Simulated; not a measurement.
# Band structure of BiBr₃ monolayer in an electric field

BiBr₃ monolayer; a = 7.162 Å in the plane. Computed with PBE (a plane-wave cutoff of 420 eV and 12 × 12 × 1 k-points). The field stands at right angles to the layer. Each panel has its zero at its own valence-band top.

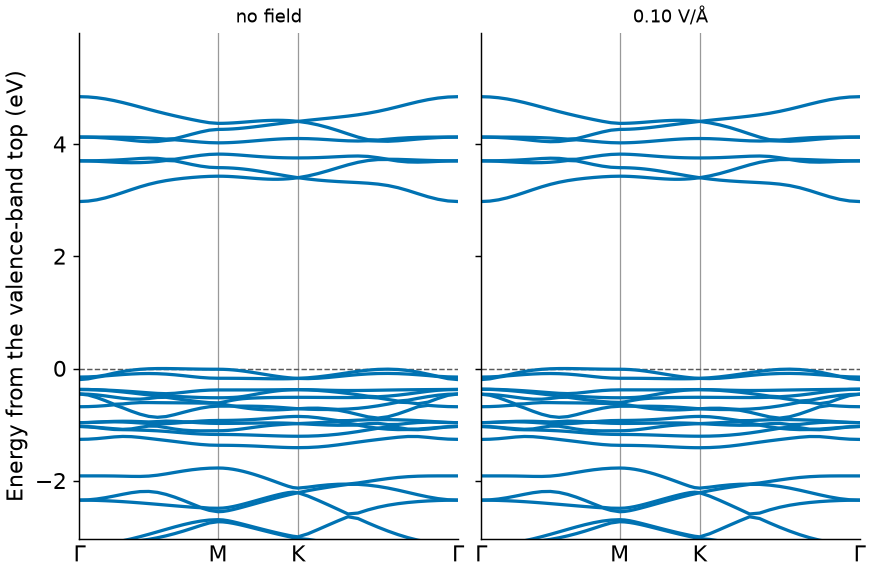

| field | gap on the path (eV) | smallest vertical gap (eV) | valence top | conduction bottom |
| --- | --- | --- | --- | --- |
| no field | 2.98 | 3.13 | between M and Γ (about 37 % of the way from M) | Γ |
| 0.10 V/Å | 2.98 | 3.13 | between M and Γ (about 37 % of the way from M) | Γ |

The gap on this path changes by less than 0.01 eV. PBE as a rule gives too small a gap, so the measured one is probably larger. Spin–orbit coupling is left out.

What the underlying runs cost (PBE-D3(BJ), BiBr3, 8 atoms, k-mesh 12×12×1, cutoff 420 eV), all on 4 threads of Arm Neoverse V2, shared host:

| run | wall time |
| --- | --- |
| SCF, bands and DOS | 37 s |
| SCF and bands | 37 s |
